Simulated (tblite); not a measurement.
```xyz
16
charge 0, multiplicity 1
C     3.4697   -1.0138   -0.1822
C     2.2406   -0.3146   -0.4814
C     1.2202    0.2937   -0.6838
P    -0.2819    1.0815   -1.1659
C    -1.2960    0.5847    0.2910
C    -2.1797   -0.6230    0.1557
C    -2.7881    0.7387    0.2113
H     3.8101   -1.5561   -1.0643
H     4.2408   -0.3042    0.1176
H     3.3081   -1.7236    0.6291
H     0.0761    2.3391   -0.6425
H    -0.8251    0.7492    1.2553
H    -2.2859   -1.2754    1.0095
H    -2.1874   -1.1428   -0.7917
H    -3.3170    1.0344    1.1054
H    -3.2121    1.1412   -0.6974
```

What structure does this define?

It has 16 atoms: 6 carbon, 9 hydrogen and 1 phosphorus (C₆H₉P). SMILES: `CC#CPC1CC1`. Independent rings (smallest set): 1 of 3 members. Among its groups: alkyne. This geometry has C1 symmetry. Coordination, clear cases only: 1 C tetrahedral; 2 C linear; 1 P trigonal pyramidal.

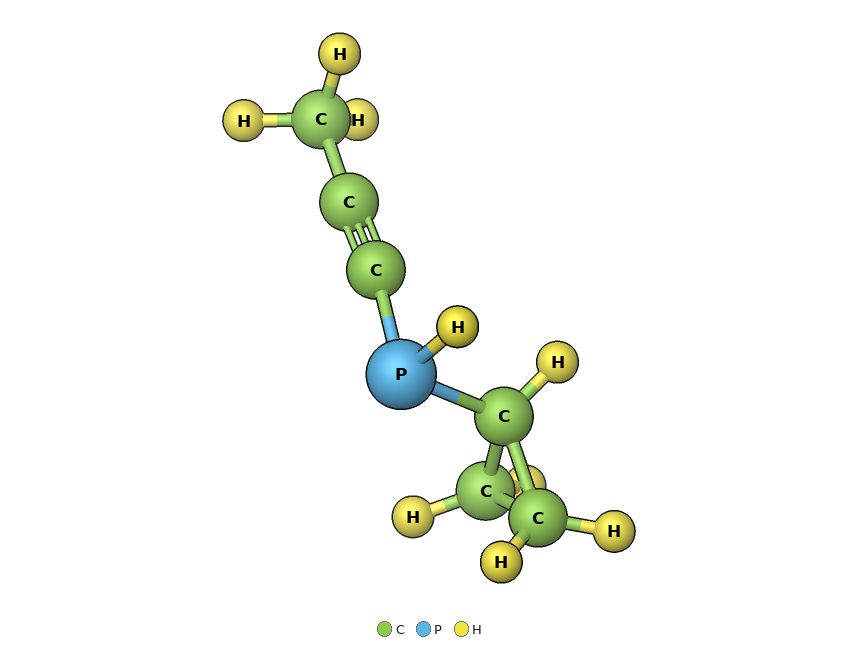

(Drawn from a calculation with tblite.)

The GFN2-xTB harmonic vibrations run behind this (16 atoms in its input) took 0.39 s on one thread of AMD EPYC 9R14, with a peak memory of 0.18 GiB. The host was shared with other jobs, which can slow a run.
